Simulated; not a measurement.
**I(V) of Sc(0001) + 4 layers Zr(0001) / 4.0 Å vacuum / Sc(0001)**

Wanted: I(V), the biased transmission and the potential profile of Sc(0001) + 4 layers Zr(0001) / 4.0 Å vacuum / Sc(0001).

Method: plane-wave DFT, PBE, PAW files; density and current solved under bias between two reservoirs (Landauer), atoms on ideal sites; PAW set soft_1.

### Step 1. Starting point

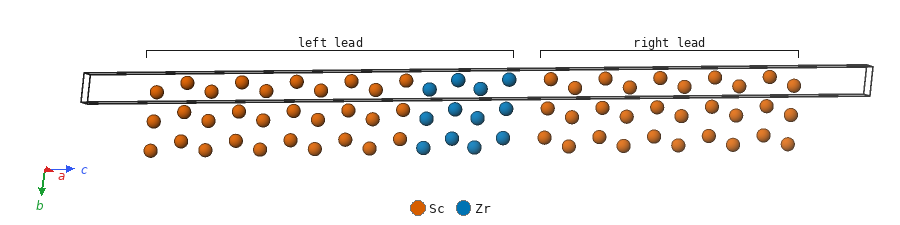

Start, viewed from the side, with the c axis across the page; scandium orange, zirconium blue. 1×3×1 cells are drawn.

The cell holds 24 atoms: 20 Sc and 4 Zr. Its edges and angles: a = 3.309 Å, b = 3.309 Å, c = 75.323 Å, α = 90.0°, β = 90.0°, γ = 120.0°. It derives from Sc and Zr. Regions: left lead, 14 atoms (10 Sc and 4 Zr); right lead, 10 atoms (10 Sc). Vacuum lies along c.

### Step 2. The bias sweep

The density is solved on a 7×7 mesh with one point along the slab's normal, since vacuum closes the cell; the transmission takes a finer 14×14 mesh, because tunnelling weighs small parts of the zone. The current is taken at 300 K, and the energy step of 0.036 eV resolves that Fermi function; the density is filled with the wider smearing of 0.1 eV, which the coarser mesh needs. The outer part of each lead acts as a reservoir. Both signs of the bias are run because the two electrodes differ.

The input, input.yaml:

```yaml
crystal:
  lattice:
    - [3.3088, 0.0, 0.0]
    - [-1.6544, 2.865504856, 0.0]
    - [0.0, 0.0, 75.3229710622]
  atoms:
    - { symbol: Sc, position: [0.3333333333, 0.6666666667, 0.0929331371] }
    - { symbol: Sc, position: [0.6666666667, 0.3333333333, 0.127902549] }
    - { symbol: Sc, position: [0.3333333333, 0.6666666667, 0.1628719609] }
    - { symbol: Sc, position: [0.6666666667, 0.3333333333, 0.1978413728] }
    - { symbol: Sc, position: [0.3333333333, 0.6666666667, 0.2328107847] }
    - { symbol: Sc, position: [0.6666666667, 0.3333333333, 0.2677801966] }
    - { symbol: Sc, position: [0.3333333333, 0.6666666667, 0.3027496085] }
    - { symbol: Sc, position: [0.6666666667, 0.3333333333, 0.3377190204] }
    - { symbol: Sc, position: [0.3333333333, 0.6666666667, 0.3726884323] }
    - { symbol: Sc, position: [0.6666666667, 0.3333333333, 0.4076578442] }
    - { symbol: Zr, position: [0.3333333333, 0.6666666667, 0.4414418295] }
    - { symbol: Zr, position: [0.6666666667, 0.3333333333, 0.4740403884] }
    - { symbol: Zr, position: [0.3333333333, 0.6666666667, 0.5066389472] }
    - { symbol: Zr, position: [0.6666666667, 0.3333333333, 0.539237506] }
    - { symbol: Sc, position: [0.6666666667, 0.3333333333, 0.5923421558] }
    - { symbol: Sc, position: [0.3333333333, 0.6666666667, 0.6273115677] }
    - { symbol: Sc, position: [0.6666666667, 0.3333333333, 0.6622809796] }
    - { symbol: Sc, position: [0.3333333333, 0.6666666667, 0.6972503915] }
    - { symbol: Sc, position: [0.6666666667, 0.3333333333, 0.7322198034] }
    - { symbol: Sc, position: [0.3333333333, 0.6666666667, 0.7671892153] }
    - { symbol: Sc, position: [0.6666666667, 0.3333333333, 0.8021586272] }
    - { symbol: Sc, position: [0.3333333333, 0.6666666667, 0.8371280391] }
    - { symbol: Sc, position: [0.6666666667, 0.3333333333, 0.872097451] }
    - { symbol: Sc, position: [0.3333333333, 0.6666666667, 0.9070668629] }
kpoints:
  mp_grid: { grid: [7, 7, 1] }
hamiltonian:
  xc: pbe
  pseudopotentials: { kind: paw, paw: { folder: soft_1 } }
scf:
  occupations: { method: fermi_dirac, width: 0.1 }
  max_iter: 80
output:
  current_voltage:
    leads: [[4, 6], [18, 20]]
    bias: [0.5, -0.5, 1.0, -1.0]
    kmesh: [14, 14]
    de: 0.036
    electrode_ends: [13, 14]
  write_potential: true
  write_density: true
  volumetric_format: npy
  elf: true
```

Run with:

```sh
> dft run input.yaml --threads 4 --pin off --max-ram 15360MiB --backend cpu --events-out ev --progress --plain --runs-dir out
```

Numbers of over 12 decimals in the logs are rounded to 6 here.

What it wrote:

```text
Engine: dft, aarch64-unknown-linux-gnu
Pseudopotentials: kind: paw
Pseudopotential: Sc, paw, valence charge 11, recommended cutoff 420 eV (normal), soft_1/Sc.paw
Pseudopotential: Zr, paw, valence charge 12, recommended cutoff 420 eV (normal), soft_1/Zr.paw
Functional definition: PBE
  parameter kappa = 0.804
  parameter beta = 0.066725
  exchange = pbe_x(kappa = kappa, mu = beta*pi^2/3)
  correlation = pbe_c(beta = beta)
Crystal: 24 atoms, lattice volume = 714.166 Å³
Basis set: ecut = 420 eV, 14195 PW (Γ)
Bands: 161, of which v1, the nominal top of the filled ones, is band 134 counted from 1 (133 counted from 0)
Symmetry: 6 space group operations
Space group: P3m1 (ITA 156), of the structure as read, at distance tolerance 8.9e-5 Å
k-points: 8 of 49 (time reversal used)
Non-local potential: Sc, projectors of the file, l = 0: 3, l = 1: 2, l = 2: 3, l = 3: 1
Non-local potential: Zr, projectors of the file, l = 0: 3, l = 1: 2, l = 2: 2, l = 3: 1
PAW form: soft (Blöchl's): semilocal exchange-correlation on the pseudo side does not see the compensation charge
PAW one-centre angular grid: Sc, 590 points (default); XC on 64 Gauss nodes
PAW one-centre angular grid: Zr, 590 points (default); XC on 64 Gauss nodes
Initial density: superposition of atomic densities (neutral atoms: chi_scale 0, normalization atom)
Initial wavefunctions: pseudopotential atomic-orbital guess
Functional: x = pbe(κ = 0.804, μ = 0.219515), c = pbe(β = 0.066725)
SCF iter   1: F=—  HF=-59456.288645 eV  |F-HF|=—  |Δ(HF+E_count)|=         —  Δρ=3.37e-2  dr2=8.71e2  ethr=3.10e-3  ⟨swp⟩=10.5  Hψ=6302  notcnv=0
preconditioner: auto → LDOS  [metal: Δε(μ)=0.018 eV  Ē_g=2.322 eV  σ=0.100 eV  W_gap=0.05  n_scr=156 (ndim 8)  ℏωp=12.1 eV  f_vac=0.133  D(μ)=41.03/eV (n_scr^D=418)  β→1.0]
SCF iter   2: F=—  HF=-59462.521738 eV  |F-HF|=—  |Δ(HF+E_count)|=    6.23e0  Δρ=5.12e-2  dr2=3.58e3  ethr=3.10e-3  ⟨swp⟩=16.1  Hψ=12369  notcnv=0  defer=2  recentre
SCF iter   3: F=—  HF=-59452.000251 eV  |F-HF|=—  |Δ(HF+E_count)|=    1.05e1  Δρ=2.04e-2  dr2=2.81e2  ethr=3.10e-3  ⟨swp⟩=12.4  Hψ=5807  notcnv=0  defer=2
SCF iter   4: F=—  HF=-59450.045661 eV  |F-HF|=—  |Δ(HF+E_count)|=    1.95e0  Δρ=4.36e-3  dr2=4.48e0  ethr=3.10e-3  ⟨swp⟩=9.2  Hψ=3688  notcnv=0  defer=3
SCF iter   5: F=—  HF=-59449.919554 eV  |F-HF|=—  |Δ(HF+E_count)|=   1.26e-1  Δρ=2.75e-3  dr2=1.18e0  ethr=1.67e-3  ⟨swp⟩=4.2  Hψ=1779  notcnv=0  defer=2
SCF iter   6: F=—  HF=-59449.974841 eV  |F-HF|=—  |Δ(HF+E_count)|=   5.53e-2  Δρ=2.53e-3  dr2=4.44e0  ethr=4.42e-4  ⟨swp⟩=3.4  Hψ=1706  notcnv=0  recentre
SCF iter   7: F=—  HF=-59449.919588 eV  |F-HF|=—  |Δ(HF+E_count)|=   5.53e-2  Δρ=7.22e-4  dr2=2.95e-1  ethr=4.42e-4  ⟨swp⟩=1.9  Hψ=1442  notcnv=0
[...]
bias -1 V, iteration  9: dr2 1.70e-6 eV, mean Fermi level 7.6081 eV
bias -1 V, iteration 10: dr2 1.99e-6 eV, mean Fermi level 7.6081 eV
bias -1 V, iteration 11: dr2 8.61e-7 eV, mean Fermi level 7.6081 eV
bias -1 V, iteration 12: dr2 3.60e-8 eV, mean Fermi level 7.6081 eV
transmission: 122 of 1200 steps passed
transmission: 246 of 1200 steps passed
[...]
transmission: 1200 of 1200 steps passed
WARN: The output density's exchange-correlation potential varies sharply where the density is thin. Do not read a vacuum level from v_tot or v_xc, or from such a field of the output density. On a cell that repeats whose density bears no net charge and no dipole along the vacuum's axis use v_es (v_loc + v_h of the components); under efield.dipole_correction with no amplitude use v_es + v_field, which holds any externa [...]
SCF converged after 15 iterations
Free energy (F): -59449.888010 eV
Harris-Foulkes:  -59449.888010 eV  (|F-HF|=1.08e-9)
Internal energy: -59448.382425 eV  (E = F + TS)
E sigma→0 (E₀):  -59449.135218 eV
Entropy (-TS):   -1.505585 eV (-62.733 meV/atom)
Fermi energy:    7.546828 eV
--- Per-component energies (eV) ---
  E_band       = -4460.714624
  E_kinetic    = 5373.931533
  E_local      = -224309.648230  (includes V_loc(G=0)·N_el)
  E_nonlocal   = 3169.837193
  E_hartree    = 108981.109464
  E_xc         = -2314.079685
  E_vxc        = -2812.466621  (∫ρ·V_xc dr)
  E_paw        = -31674.914913  (= ΣΔE_a)
  E_vpaw       = -3844.606631  (= ΣTr[D̂ρ^β])
  E_aug_tail   = 0.000768  (compensation charges beyond the density's cutoff)
  E_ewald      = 81325.381446
  E_smearing   = -1.505585  (= −TS)
  E_closure    = 0.000000  (closes the sum)
  Σ components = -59449.888010   (vs F -59449.888010, Δ=0.00e0)
--- Band table (eV; the first three rows and the last of 8) ---
  k-point 0: bands = [... 130 lower, 8.1392, 8.1392, 8.1505, 8.1505, 8.2289, 8.2615, 8.3461, 8.4520, ... 23 higher]
  k-point 1: bands = [... 130 lower, 7.8014, 7.8730, 7.9110, 8.0368, 8.0767, 8.1938, 8.3225, 8.3350, ... 23 higher]
  k-point 2: bands = [... 130 lower, 7.4597, 7.5833, 7.6016, 7.7235, 7.7650, 7.8492, 7.8595, 7.8632, ... 23 higher]
  k-point 7: bands = [... 130 lower, 7.2247, 7.2769, 7.3127, 7.3228, 7.3451, 7.4044, 7.4323, 7.4493, ... 23 higher]
--- Current–voltage curve ---
  leads      : [4, 6] from 7.00 to 30.71 and [18, 20] from 44.62 to 68.32 Å, reservoirs outside 22.09 and 53.24
  electrodes : end at 40.62 and 44.62 Å
  density    : 439 bands, filled at a thermal energy of 1.000e-1 eV; current at 300 K
  bias (V)   current (A)   every other point   every other energy   edges, levels   drop (V)   electrons moved   misfit (meV)   iterations
        +0      0.0000e0            0.0000e0             0.0000e0        0.0000e0     +0.000            0.00e0           41.4   7
      +0.5     2.1714e-6           3.1687e-6            2.1609e-6       1.8814e-8     +0.455          -4.43e-3           60.5   11
      -0.5    -2.2395e-6          -2.3669e-6           -2.2609e-6       3.7476e-8     -0.459           8.59e-4           28.0   8
        +1     5.2192e-6           7.6464e-6            5.1800e-6       5.5820e-8     +0.889          -6.92e-3           88.5   11
        -1    -4.0240e-6          -4.1398e-6           -4.0768e-6       1.3952e-7     -0.913          -1.79e-3           52.1   12
  At 0 V the conductance is 1.3128e-5 S, 1.3846e14 S/m².
```

The job ended after 34 min (4 threads of Arm Neoverse V1, shared host; peak memory 7 GiB; 2.1 h of CPU time).

Numbers from this step:

- free energy: -59449.8880 eV
- energy at zero smearing: -59449.1352 eV
- Fermi energy: 7.547 eV
- conductance at 0 V: 1.38e14 S/m²
- conductance at 0 V per cell: 0.1694 G₀
- current at 0.5 V: 2.17e-6 A
- voltage drop at 0.5 V: 0.4550 V
- current at -0.5 V: -2.24e-6 A
- voltage drop at -0.5 V: -0.4588 V
- current at 1 V: 5.22e-6 A
- voltage drop at 1 V: 0.8893 V
- current at -1 V: -4.02e-6 A
- voltage drop at -1 V: -0.9128 V
- cell area: 9.481 Å²
- I/V at the lowest positive bias, per cell: 0.05605 G₀

Cell area 9.481 Å². Table of current through one cell, I by bias:

```csv
bias (V),"current through one cell, I (μA)"
-1.000,-4.02
-0.500,-2.24
0.000,0
0.500,2.17
1.000,5.22
```

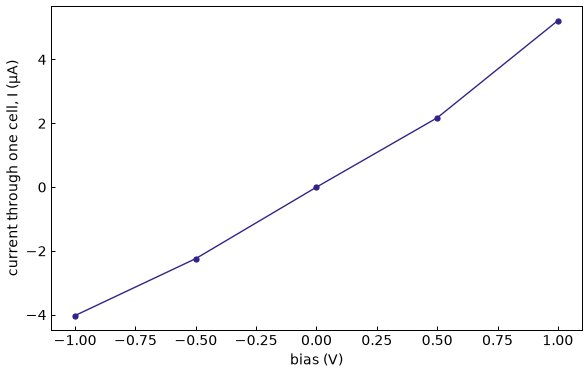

Current through one cell, I against bias.

Curves for up to five of the biases; the window between the two Fermi levels is ±V/2. The transmission per spin, zone mean by energy, zero at the mean Fermi level; read off at these points:

```
energy (eV)     0 V   0.5 V   -0.5 V      1 V     -1 V
     -0.750       -       -        -    0.131    0.135
     -0.576       -       -        -    0.247    0.232
     -0.500       -   0.141    0.166    0.121    0.190
     -0.360       -   0.190   0.0873    0.145    0.144
     -0.250   0.130  0.0653    0.144    0.138  0.00724
     -0.108   0.167   0.115   0.0932  0.00918  0.00415
      0.000   0.180  0.0194  0.00260   0.0230   0.0175
      0.250  0.0785  0.0261   0.0977   0.0460   0.0329
      0.500       -  0.0395   0.0110   0.0571    0.135
      0.648       -       -        -    0.205    0.127
      0.750       -       -        -    0.186   0.0792
```

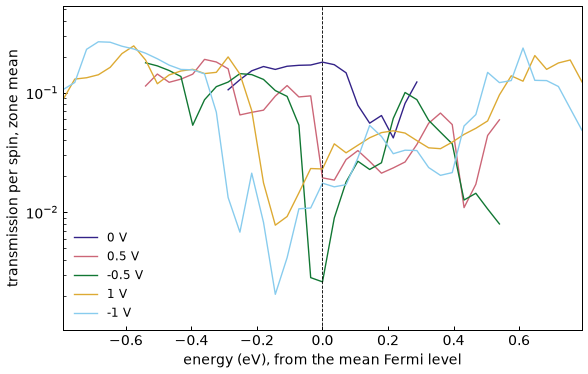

Transmission per spin, zone mean, plotted against energy.

Table of open channels of the leads at 0 V, zone mean by energy, zero at the Fermi level:

```csv
energy (eV),channels left,channels right
-0.288,1.07,1.07
-0.252,1.13,1.13
-0.216,1.16,1.16
-0.180,1.19,1.19
-0.144,1.22,1.22
-0.108,1.38,1.38
-0.072,1.38,1.38
-0.036,1.44,1.44
0.000,1.44,1.44
0.036,1.41,1.41
0.072,1.38,1.38
0.108,1.26,1.26
0.144,1.29,1.29
0.180,0.980,0.980
0.216,0.582,0.582
0.252,0.582,0.582
0.288,0.582,0.582
```

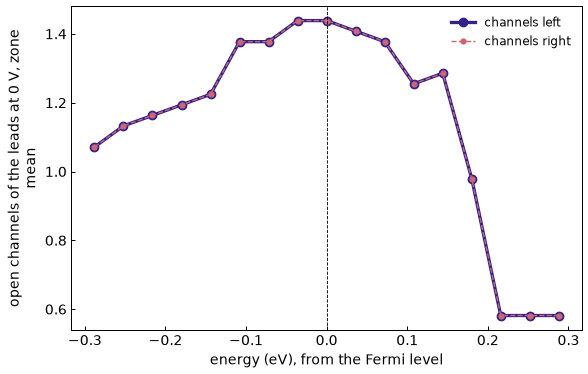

Open channels of the leads at 0 V, zone mean, plotted against energy.

The Hartree potential energy less that at 0 V, planar mean (0.5 V) oscillates, so the rows of the table below give means over windows of 10 Å about each position, cut where the curve ends. Its maxima inside the range that stand out by 2 % of the span (Å: eV): 5.6: 0.230, 34.5: 0.183, 36.7: 0.170, 43.2: 0.124, 48.1: -0.229. Its minima: 32.4: 0.160, 35.7: 0.153, 41.7: 0.0298, 47.0: -0.251, 69.9: -0.294.

Hartree potential energy less that at 0 V, planar mean against z; means over each step:

```csv
z (Å),0.5 V (eV),-0.5 V (eV),1 V (eV),-1 V (eV)
0,0.107,-0.109,0.223,-0.216
10,0.220,-0.221,0.446,-0.442
20,0.207,-0.213,0.414,-0.427
30,0.186,-0.194,0.348,-0.376
40,0.0905,-0.0652,0.153,-0.127
50,-0.244,0.241,-0.465,0.463
60,-0.276,0.272,-0.542,0.547
70,-0.235,0.233,-0.462,0.468
```

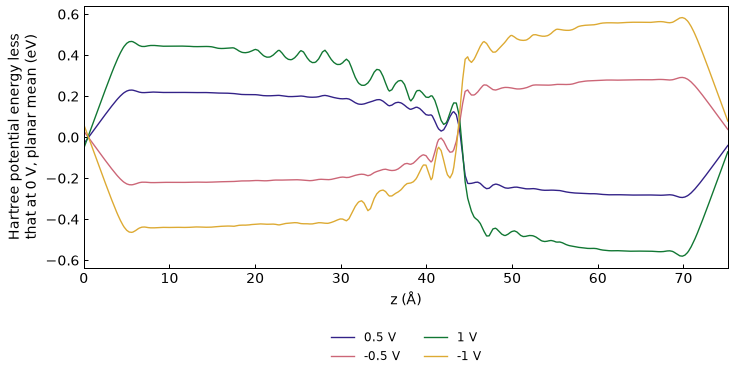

Hartree potential energy less that at 0 V, planar mean against z.

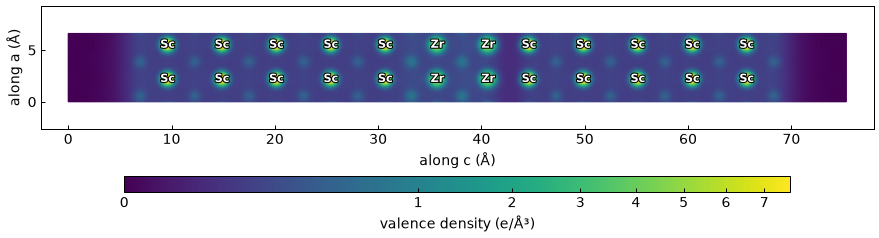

Valence density in the ca plane at fractional y = 0.333, with atoms of Sc and Zr within 0.2 Å of it. It is the smooth field of the valence electrons, not physical close to the nuclei. The colour scale is stretched toward low values.

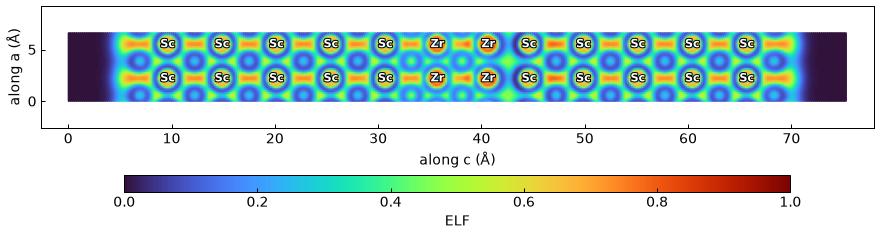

ELF in the ca plane at fractional y = 0.333, with atoms of Sc and Zr within 0.2 Å of it. It is the smooth field of the valence electrons, not physical close to the nuclei.

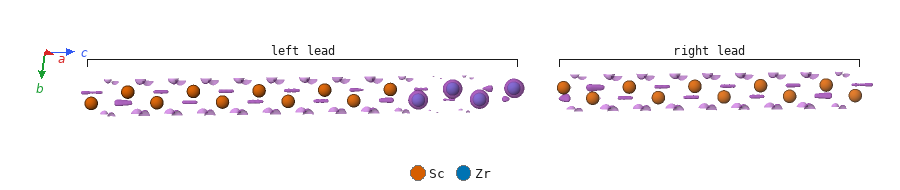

Surface of ELF = 0.72.

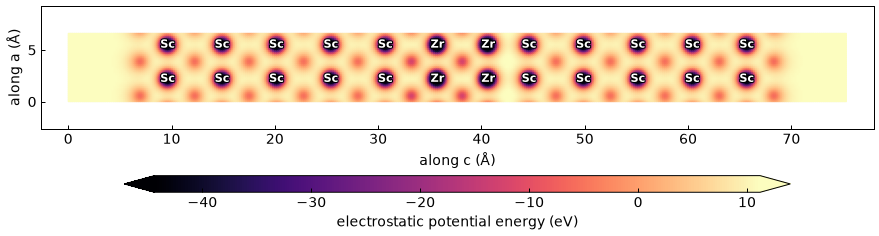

Electrostatic potential energy in the ca plane at fractional y = 0.333, with atoms of Sc and Zr within 0.2 Å of it. With pseudopotentials it is smooth inside the atoms' cores, unlike the true potential.

The biased cycles converged, and the potential of a lead differs from one period to the next by at most 88 meV, more than the few hundredths of an eV wanted.

By hand: at 1 V the transmission averages 0.0660 per spin between −V/2 and V/2, so I ≈ G0 T V = 7.748×10⁻⁵ S × 0.0660 × 1 V = 5.1e-6 A, against 5.2e-6 A from the program's sum.

### Step 3. Slope of the curve

This step: plane-wave DFT, PBE, PAW files; density and current solved under bias between two reservoirs (Landauer), differences of the sweep; PAW set soft_1.

Table of dI/dV by differences by bias:

```
bias (V)  dI/dV by differences (G0 a cell)
  -0.750                            0.0461
  -0.250                            0.0578
   0.250                            0.0560
   0.750                            0.0787
```

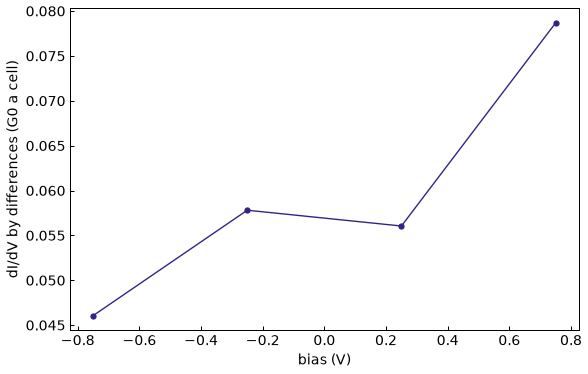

dI/dV by differences against bias.

Rectification, by row:

```
|V| (V)  I(+V) / |I(-V)|
    0.5           0.9696
      1            1.297
```

### Step 4. Outcome

```yaml
conductance_at_0_v: 1.4e14 S/m²
current_density_at_minus_1_v: -4.24e13 A/m²
current_density_at_minus_0p5_v: -2.36e13 A/m²
current_density_at_0p5_v: 2.29e13 A/m²
current_density_at_1_v: 5.50e13 A/m²
voltage_drop_at_1_v: 0.889 V
```

What this shows: The junction passes 5.5e13 A/m² at 1 V and has a conductance of 1.4e14 S/m² at 0 V. With 0.17 G0 per surface cell the junction lies between tunnelling and contact. 88.9 % of the bias falls between the cuts in the two leads at 1 V, the rest at the reservoirs. From 0.5 to 1 V in size, I/V changes by a factor of 1.2 on the positive branch (superlinear) and 0.90 on the negative one (near linear). The conductance at 0 V is 3.0 times I/V at 0.5 V: the 0 V transmission averaged over ±0.25 eV is 0.13; the step from there to 0.056 is the change of the transmission under bias. The leads' potential fails to repeat by up to 88 meV, more than the few hundredths of an eV wanted. On every other k-point the current differs by up to 47 % (at 1 V), so the mesh isn't converged. Zr(0001) is stretched by 2.4 % in plane to fit Sc(0001), at its own atomic volume.

[Logs are printed without paths, hosts, clocks, repeated set-up lines and the standing remarks that a program may print on its own settings, such as how far it seeks lower states.]

[Hosts, paths, dates, database ids (printed as entryN), source tags and the programs' standing remarks are cut or masked in the printed files.]
